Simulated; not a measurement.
```sh
dft run in.yaml --threads 2 --pin off --events-out ev --progress --plain --max-ram 4352MiB
```

```yaml
crystal:
  periodic: [false, false, false]
  atoms:
    - {symbol: C, position_ang: [-0.959066, 0.617301, -0.401626]}
    - {symbol: Si, position_ang: [0.487936, -0.314351, 0.204193]}
    - {symbol: N, position_ang: [1.678624, -1.080331, 0.703007]}
    - {symbol: H, position_ang: [-1.728760, -0.104188, -0.691183]}
    - {symbol: H, position_ang: [-0.640957, 1.214606, -1.261195]}
    - {symbol: H, position_ang: [-1.311985, 1.259498, 0.410692]}
    - {symbol: H, position_ang: [2.474207, -1.592534, 1.036114]}
basis:
  gaussian: {orbitals: def2-TZVPP}
total_charge: 1
hamiltonian: {xc: {name: wB97M-V}}
```

Describe the molecule in this file.

It has 7 atoms: 1 carbon, 4 hydrogen, 1 nitrogen and 1 silicon (CH₄NSi⁺). The point group is C3v. Coordination: 1 C tetrahedral; 1 Si linear; 1 N linear.

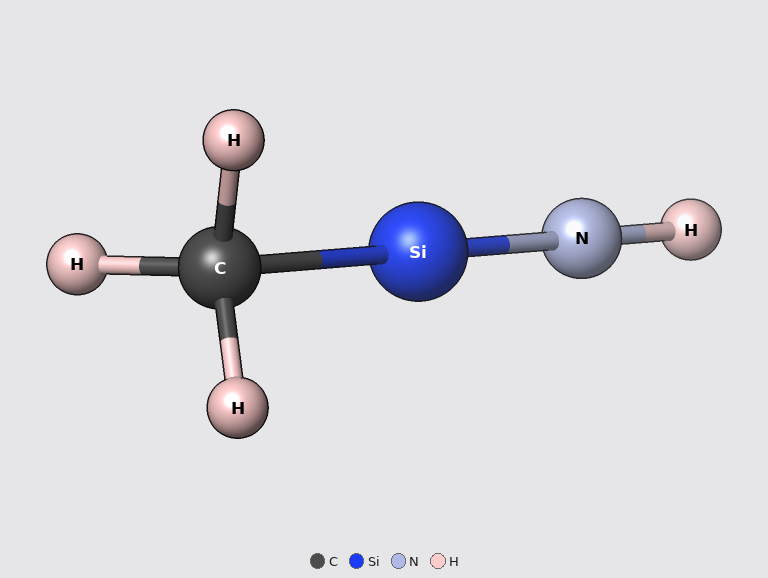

The wB97M-V/def2-TZVPP run behind this (7 atoms in its input) took 7 s on 2 threads of Intel Xeon Platinum 8259CL. The host was shared, and the program was a development build.
